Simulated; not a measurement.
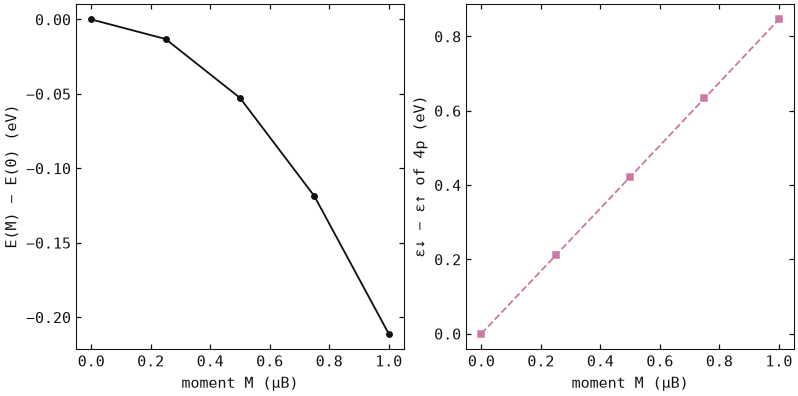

For Kr⁺ in [Ar] 3d10 4s2 4p5, the spin moment of the 4p shell is fixed at a series of values. Method: non-relativistic Kohn-Sham, PBEsol, spin-polarised, spherical densities, point nucleus; computed with the in-house radial solver. The plot shows the energy and the exchange splitting.

> Describe both curves.

The energy falls with the moment, to −0.211 eV at M = 1 μB, the largest moment run; with one electron or hole in the shell the exact energy would hardly depend on M, so most of the fall is the functional's fractional-spin error. A fit E = −I M²/4 gives an exchange integral I of about 0.84 eV, and the exchange splitting grows nearly in proportion to M, to 0.846 eV (0.85 eV per μB).

Time and hardware: 5 timed runs behind this took 0.2 to 0.21 s of wall time each (median 0.2 s), on one thread (processor not recorded).
